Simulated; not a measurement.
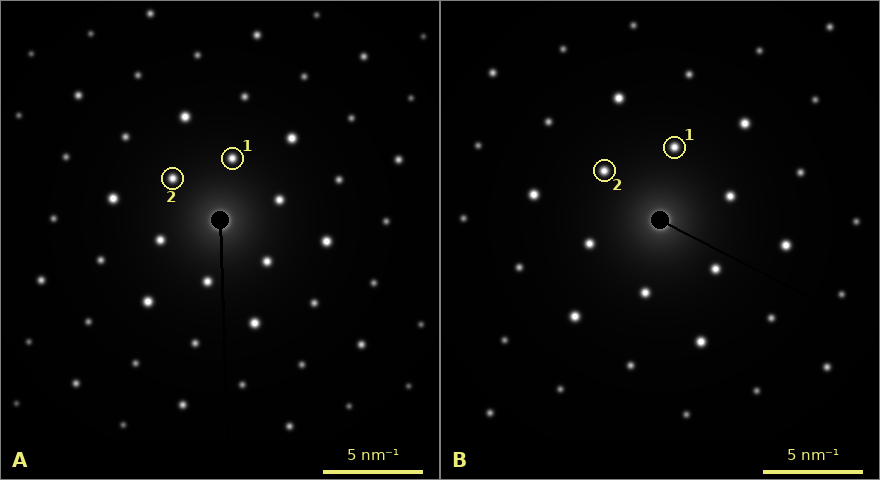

Kinematic electron diffraction patterns (120 kV, B = 0.5 Å², same scale) along [001] of the run's own cell, for the start and the end of one relaxation of As2F with the program, DFT PBE, scalar-relativistic, plane waves, PAW. k mesh 12×12×4. The start is a generated model structure, and the relaxation ends in the nearest stationary point of its symmetry, not necessarily the ground state. Spot 1 is -1 0 0 and spot 2 is 0 -1 0 in both.

Start structure:

```
As F
1.0
     3.06159    0.00000    0.00000
    -1.53080    2.65142    0.00000
     0.00000    0.00000   11.99369
As F
4 2
Direct
  0.33333 0.66667 0.58790
  0.66667 0.33333 0.08790
  0.33333 0.66667 0.91210
  0.66667 0.33333 0.41210
  0.33333 0.66667 0.25000
  0.66667 0.33333 0.75000
```

### Which pattern belongs to the start structure, and which to the relaxed one?

B is the start: its cell gives d(1) = 2.651 Å, d(2) = 2.651 Å and an angle of 60.0°. A is the relaxed structure, with d(1) = 3.131 Å (+18.1 %), d(2) = 3.131 Å (+18.1 %) and 60.0°.

### What did the relaxation do to the structure and the energy?

The volume changed by +19.0 % to 19.32 Å³ an atom; with the mean shift removed, the atoms moved by up to 0.23 Å relative to the cell; the space group stayed P6_3/mmc (No. 194); the free energy fell by 100 meV an atom. Relaxed cell: a = 3.615 Å, b = 3.615 Å, c = 10.240 Å, α = 90.00°, β = 90.00°, γ = 120.00°.

Run time: the PBE cell relaxation behind this (6 atoms in its input) needed 3 min of wall time on one thread of Intel Xeon 6975P-C (Granite Rapids), with a peak memory of 0.58 GiB. Command: `dft run input.yaml --threads 1 --pin off --max-ram 2560MiB --backend cpu --events-out ev --progress --plain --runs-dir out`. The host was shared with other jobs. The program was a development build.
